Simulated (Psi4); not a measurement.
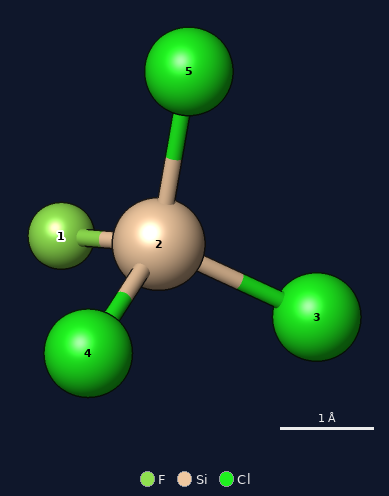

The structure (ball-and-stick view, seen at a tilt; atoms are numbered from 1 in the order of the input). Bond lengths as drawn: Cl–Si 2.01 Å and F–Si 1.57 Å.

Run report: SiCl$_{3}$F, property calculation

System: SiCl$_{3}$F, SMILES F[Si](Cl)(Cl)Cl.
Method: PBE0/def2-TZVPP, RKS, dispersion D4 (Psi4 1.11).

The geometry was optimised with PBE0/def2-TZVP.

### Input file (cl3fsi.dat)
```
memory 3.3 GB

molecule {
  F
  Si 1 R2
  Cl 2 R3 1 A3
  Cl 2 R4 1 A4 3 D4
  Cl 2 R5 1 A5 3 D5

  R2 = 1.574903
  R3 = 2.014219
  A3 = 108.32966
  R4 = 2.014667
  A4 = 108.4496
  D4 = -120.07093
  R5 = 2.014479
  A5 = 108.36819
  D5 = 119.95796
  units angstrom
  symmetry c1
}

set scf_type df
set dft_radial_points 99
set dft_spherical_points 590

result, w = energy('pbe0-d4/def2-TZVPP', return_wfn=True)
oeprop(w, 'DIPOLE', 'MULLIKEN_CHARGES', 'LOWDIN_CHARGES', 'WIBERG_LOWDIN_INDICES', title='PBE0-D4')
```

Hardware: 2 threads of Intel Xeon @ 2.50GHz (Skylake/Cascade Lake), 189 GiB of memory available, shared host.

Command:
```bash
psi4 -n 2 cl3fsi.dat cl3fsi.out
```

### Output
```
Psi4 1.11 release

   => Loading Basis Set <=

    Name: DEF2-TZVPP
    Role: ORBITAL
    Keyword: BASIS

   => PBE0-D4(BJ,EEQ)ATM: Empirical Dispersion <=

        a1 =       0.400856
        a2 =       5.029288
       alp =      16.000000
        s6 =       1.000000
        s8 =       1.200655
        s9 =       1.000000
        ga =       3.000000
        gc =       2.000000
        wf =       6.000000

         ---------------------------------------------------------
                                   SCF
                              RKS Reference
                        2 Threads,   3147 MiB Core
         ---------------------------------------------------------

  ==> Geometry <==

    Molecular point group: c1
    Full point group: C1

    Geometry (in Angstrom), charge = 0, multiplicity = 1:

       Center              X                  Y                   Z               Mass
    ------------   -----------------  -----------------  -----------------  -----------------
         F           -0.000578707173    -0.000066916941    -1.816696183542    18.998403162730
         SI          -0.000578707173    -0.000066916941    -0.241793183542    27.976926534650
         CL          -0.000578707173    -1.912090100083     0.391646258777    34.968852682000
         CL          -1.654471196059     0.957540252202     0.395789176394    34.968852682000
         CL           1.655827308213     0.954639740603     0.393013835700    34.968852682000

  Running in c1 symmetry.

  Rotational constants: A =      0.06194  B =      0.06189  C =      0.04397 [cm^-1]
  Rotational constants: A =   1857.03185  B =   1855.33053  C =   1318.23265 [MHz]
  Nuclear repulsion =  451.580090221975183

  Charge       = 0
  Multiplicity = 1
  Electrons    = 74
  Nalpha       = 37
  Nbeta        = 37

  ==> Algorithm <==

  SCF Algorithm Type is DF.
  DIIS enabled.
  MOM disabled.
  Fractional occupation disabled.
  Guess Type is SAD.
  Energy threshold   = 1.00e-06
  Density threshold  = 1.00e-06
  Integral threshold = 1.00e-12

  ==> Primary Basis <==

  Basis Set: DEF2-TZVPP
    Blend: DEF2-TZVPP
    Number of shells: 67
    Number of basis functions: 199
    Number of Cartesian functions: 228
    Spherical Harmonics?: true
    Max angular momentum: 3

  ==> DFT Potential <==

   => LibXC <=

    Version 7.1.2

   => Composite Functional: PBE0-D4BJEEQATM <=

    PBE0-d4bjeeqatm Hyb-GGA Exchange-Correlation Functional

    Deriv               =              1
    GGA                 =           TRUE
    Meta                =          FALSE

    Exchange Hybrid     =           TRUE
    MP2 Hybrid          =          FALSE

   => Exchange Functionals <=

    0.7500   Perdew, Burke & Ernzerhof

   => Exact (HF) Exchange <=

    0.2500               HF

   => Correlation Functionals <=

    1.0000   Perdew, Burke & Ernzerhof

   => LibXC Density Thresholds  <==

    XC_HYB_GGA_XC_PBEH:  1.00E-15

   => Molecular Quadrature <=

    Radial Scheme          =       TREUTLER
    Pruning Scheme         =           NONE
    Nuclear Scheme         =       TREUTLER

    Blocking Scheme        =         OCTREE
    BS radius alpha        =              1
    Pruning alpha          =              1
    Radial Points          =             99
    Spherical Points       =            590
    Total Points           =         274551
    Total Blocks           =           2114
    Max Points             =            256
    Max Functions          =            169
    Weights Tolerance      =       1.00E-15

   => Loading Basis Set <=

    Name: (DEF2-TZVPP AUX)
    Role: JKFIT
    Keyword: DF_BASIS_SCF

  ==> Integral Setup <==

  DFHelper Memory: AOs need 0.168 GiB; user supplied 1.332 GiB.
  SCF_SUBTYPE=INCORE selected. In-core MEM_DF algorithm will be used.
  Using in-core AOs.

  ==> MemDFJK: Density-Fitted J/K Matrices <==

    J tasked:                   Yes
    K tasked:                   Yes
    wK tasked:                   No
    Memory [MiB]:              1363
    Algorithm:                 Core
    Schwarz Cutoff:           1E-12
    Mask sparsity (%):       9.5907
    Fitting Condition:        1E-10

   => Auxiliary Basis Set <=

  Basis Set: (DEF2-TZVPP AUX)
    Blend: DEF2-UNIVERSAL-JKFIT
    Number of shells: 177
    Number of basis functions: 589
    Number of Cartesian functions: 713
    Spherical Harmonics?: true
    Max angular momentum: 4

  Cached 100.0% of DFT collocation blocks in 0.973 [GiB].

  Minimum eigenvalue in the overlap matrix is 3.7230538608E-03.
  Reciprocal condition number of the overlap matrix is 8.1350615613E-04.
    Using symmetric orthogonalization.

  ==> Pre-Iterations <==

  SCF Guess: Superposition of Atomic Densities via on-the-fly atomic UHF (no occupation information).

   -------------------------
    Irrep   Nso     Nmo
   -------------------------
     A        199     199
   -------------------------
    Total     199     199
   -------------------------

  ==> Iterations <==

                           Total Energy        Delta E     RMS |[F,P]|

   @DF-RKS iter SAD: -1769.54413357251588   -1.76954e+03   0.00000e+00
   @DF-RKS iter   1: -1769.51672373306815    2.74098e-02   2.99587e-03 DIIS/ADIIS
   @DF-RKS iter   2: -1769.49488805332840    2.18357e-02   3.12443e-03 DIIS/ADIIS
   @DF-RKS iter   3: -1769.59613115321622   -1.01243e-01   7.75938e-04 DIIS/ADIIS
   @DF-RKS iter   4: -1769.60276023006531   -6.62908e-03   6.09316e-05 DIIS
   @DF-RKS iter   5: -1769.60280514941019   -4.49193e-05   1.61184e-05 DIIS
   @DF-RKS iter   6: -1769.60280761252648   -2.46312e-06   8.39245e-06 DIIS
   @DF-RKS iter   7: -1769.60280884112603   -1.22860e-06   1.06954e-06 DIIS
   @DF-RKS iter   8: -1769.60280885937232   -1.82463e-08   3.54005e-07 DIIS
  Energy and wave function converged.

  ==> Post-Iterations <==

   Electrons on quadrature grid:
      Ntotal   =   73.9999991967 ; deviation = -8.033e-07

    Orbital Energies [Eh]
    ---------------------

    Doubly Occupied:

       1A   -101.731113     2A   -101.731070     3A   -101.730990
       4A    -66.386269     5A    -24.798522     6A     -9.558787
       7A     -9.558754     8A     -9.558672     9A     -7.290601
      10A     -7.290566    11A     -7.290484    12A     -7.285510
      13A     -7.285475    14A     -7.285461    15A     -7.285429
      16A     -7.285395    17A     -7.285346    18A     -5.453758
      19A     -3.788504    20A     -3.788414    21A     -3.788410
      22A     -1.260152    23A     -0.908664    24A     -0.873570
      25A     -0.873477    26A     -0.597492    27A     -0.513298
      28A     -0.508501    29A     -0.508475    30A     -0.443494
      31A     -0.443435    32A     -0.397519    33A     -0.389265
      34A     -0.389236    35A     -0.365030    36A     -0.364959
      37A     -0.353802

    Virtual:

      38A     -0.009355    39A      0.023815    40A      0.046106
      41A      0.046300    42A      0.114251    43A      0.140899
      44A      0.140934    45A      0.166706    46A      0.190562
      47A      0.190643    48A      0.208873    49A      0.208913
      50A      0.282296    51A      0.316899    52A      0.319289
      53A      0.319311    54A      0.339763    55A      0.346316
      56A      0.346338    57A      0.369649    58A      0.369757
      59A      0.396845    60A      0.401181    61A      0.414478
      62A      0.414605    63A      0.502728    64A      0.513339
      65A      0.513521    66A      0.532657    67A      0.565202
      68A      0.565367    69A      0.620228    70A      0.620323
      71A      0.629548    72A      0.668477    73A      0.704075
      74A      0.713094    75A      0.713285    76A      0.734827
      77A      0.735023    78A      0.912162    79A      0.912266
      80A      0.929088    81A      0.994666    82A      1.019176
      83A      1.019496    84A      1.051564    85A      1.093742
      86A      1.093913    87A      1.192856    88A      1.192996
      89A      1.208269    90A      1.252299    91A      1.252456
      92A      1.275013    93A      1.369222    94A      1.533552
      95A      1.533697    96A      1.541679    97A      1.726316
      98A      1.726467    99A      1.726851   100A      1.758319
     101A      1.758484   102A      1.788553   103A      1.815369
     104A      1.826766   105A      1.826901   106A      1.858218
     107A      1.858357   108A      1.872436   109A      1.872656
     110A      1.874777   111A      1.939913   112A      1.991217
     113A      1.991257   114A      2.042026   115A      2.052105
     116A      2.052221   117A      2.060513   118A      2.060553
     119A      2.062142   120A      2.063435   121A      2.063496
     122A      2.091013   123A      2.188752   124A      2.188818
     125A      2.216182   126A      2.216674   127A      2.218875
     128A      2.229248   129A      2.237166   130A      2.237248
     131A      2.253234   132A      2.287752   133A      2.364064
     134A      2.364390   135A      2.507450   136A      2.523599
     137A      2.524278   138A      2.597741   139A      2.603765
     140A      2.604815   141A      2.618037   142A      2.618688
     143A      2.648112   144A      2.709418   145A      2.944016
     146A      2.944592   147A      3.329651   148A      3.329806
     149A      3.691339   150A      3.989370   151A      4.399618
     152A      4.399887   153A      4.886156   154A      4.886801
     155A      5.016193   156A      6.253498   157A      6.254011
     158A      6.347199   159A      6.852337   160A      6.852567
     161A      6.877851   162A      6.877890   163A      6.973583
     164A      6.973636   165A      7.227164   166A      8.041412
     167A      8.041508   168A      8.044313   169A      8.064696
     170A      8.064765   171A      8.080851   172A      8.116755
     173A      8.142385   174A      8.142444   175A      8.178786
     176A      8.186232   177A      8.189708   178A      8.189773
     179A      8.203179   180A      8.203324   181A      8.358123
     182A      8.358173   183A      8.633070   184A      8.633193
     185A      8.833633   186A     10.648203   187A     10.754107
     188A     10.759687   189A     10.759928   190A     10.776462
     191A     10.776707   192A     10.782975   193A     11.215847
     194A     11.216331   195A     11.720467   196A     24.871381
     197A     24.871687   198A     25.090376   199A     57.044812

    Final Occupation by Irrep:
              A
    DOCC [    37 ]
    NA   [    37 ]
    NB   [    37 ]

  @DF-RKS Final Energy: -1769.60280885937232

   => Energetics <=

    Nuclear Repulsion Energy =            451.5800902219751833
    One-Electron Energy =               -3347.2513248688928797
    Two-Electron Energy =                1213.4470515381835867
    DFT Exchange-Correlation Energy =     -87.3718566335360549
    Empirical Dispersion Energy =          -0.0067691171022422
    VV10 Nonlocal Energy =                  0.0000000000000000
    Total Energy =                      -1769.6028088593723169

Computation Completed

Properties will be evaluated at   0.000000,   0.000000,   0.000000 [a0]

Properties computed using the SCF density matrix

 Multipole Moments:

 ------------------------------------------------------------------------------------
     Multipole            Electronic (a.u.)      Nuclear  (a.u.)        Total (a.u.)
 ------------------------------------------------------------------------------------

 L = 1.  Multiply by 2.5417464519 to convert [e a0] to [Debye]
 Dipole X            :         -0.0011003           -0.0001784           -0.0012786
 Dipole Y            :         -0.0003363           -0.0000206           -0.0003569
 Dipole Z            :         -0.4113454            0.6278944            0.2165489
 Magnitude           :                                                    0.2165530

 ------------------------------------------------------------------------------------

	total time  =         35 seconds =       0.58 minutes

Properties will be evaluated at   0.000000,   0.000000,   0.000000 [a0]

Properties computed using the PBE0-D4 density matrix

 Multipole Moments:

 ------------------------------------------------------------------------------------
     Multipole            Electronic (a.u.)      Nuclear  (a.u.)        Total (a.u.)
 ------------------------------------------------------------------------------------

 L = 1.  Multiply by 2.5417464519 to convert [e a0] to [Debye]
 Dipole X            :         -0.0011003           -0.0001784           -0.0012786
 Dipole Y            :         -0.0003363           -0.0000206           -0.0003569
 Dipole Z            :         -0.4113454            0.6278944            0.2165489
 Magnitude           :                                                    0.2165530

 ------------------------------------------------------------------------------------
  Mulliken Charges: (a.u.)
   Center  Symbol    Alpha    Beta     Spin     Total
       1     F     4.62842  4.62842  0.00000 -0.25685
       2    SI     6.62363  6.62363  0.00000  0.75275
       3    CL     8.58260  8.58260  0.00000 -0.16520
       4    CL     8.58265  8.58265  0.00000 -0.16531
       5    CL     8.58270  8.58270  0.00000 -0.16540

   Total alpha = 37.00000, Total beta = 37.00000, Total charge =  0.00000

  Lowdin Charges: (a.u.)
   Center  Symbol    Alpha    Beta     Spin     Total
       1     F     4.46950  4.46950  0.00000  0.06100
       2    SI     7.50329  7.50329  0.00000 -1.00657
       3    CL     8.34226  8.34226  0.00000  0.31548
       4    CL     8.34250  8.34250  0.00000  0.31501
       5    CL     8.34245  8.34245  0.00000  0.31509

  Total alpha = 37.00000, Total beta = 37.00000, Total charge =  0.00000

  Wiberg Bond Indices using Orthogonal Lowdin Orbitals:

  Irrep: 1 Size: 5 x 5

                 1                   2                   3                   4                   5

    1     0.00000000000000     1.79920766593762     0.05198810536531     0.05179215825864     0.05190201367832
    2     1.79920766593762     0.00000000000000     1.93115101549113     1.93046364805748     1.93055502924872
    3     0.05198810536531     1.93115101549113     0.00000000000000     0.06780048170634     0.06789167249000
    4     0.05179215825864     1.93046364805748     0.06780048170634     0.00000000000000     0.06797488671193
    5     0.05190201367832     1.93055502924872     0.06789167249000     0.06797488671193     0.00000000000000

  Atomic Valences:

 #  #
 Irrep: 1
      1:    1.954889943239890
      2:    7.591377358734954
      3:    2.118831275052776
      4:    2.118031174734390
      5:    2.118323602128973

    Psi4 run time: 0:00:34.80
```

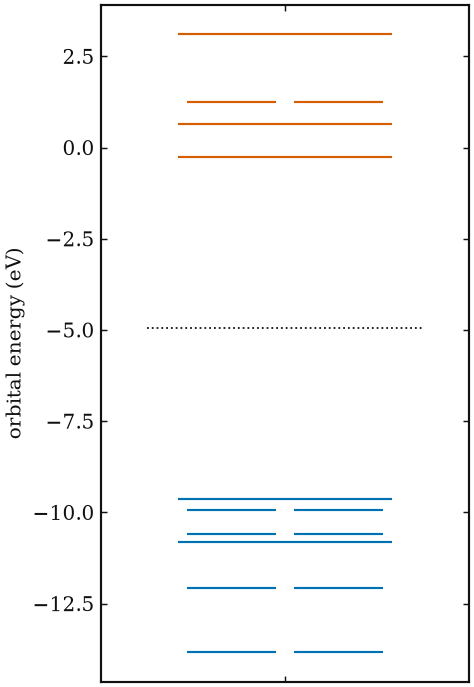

Orbital energies near the frontier; the dotted line parts filled from empty levels, and levels within 0.02 eV of each other stand side by side. Highest filled −9.63 eV, lowest empty −0.25 eV, 9.38 eV apart.

### Results in brief

```json
{"quantity": "outcome", "value": "converged"}
{"quantity": "total energy", "value": "−1769.602809 hartree"}
{"quantity": "dispersion energy", "value": "−0.006769 hartree"}
{"quantity": "basis functions", "value": "199"}
{"quantity": "HOMO", "value": "−9.63 eV"}
{"quantity": "LUMO", "value": "−0.25 eV"}
{"quantity": "dipole moment", "value": "0.55 D"}
{"quantity": "wall time", "value": "38 s (CPU time 75 s)"}
{"quantity": "peak memory", "value": "1.4 GiB"}
```
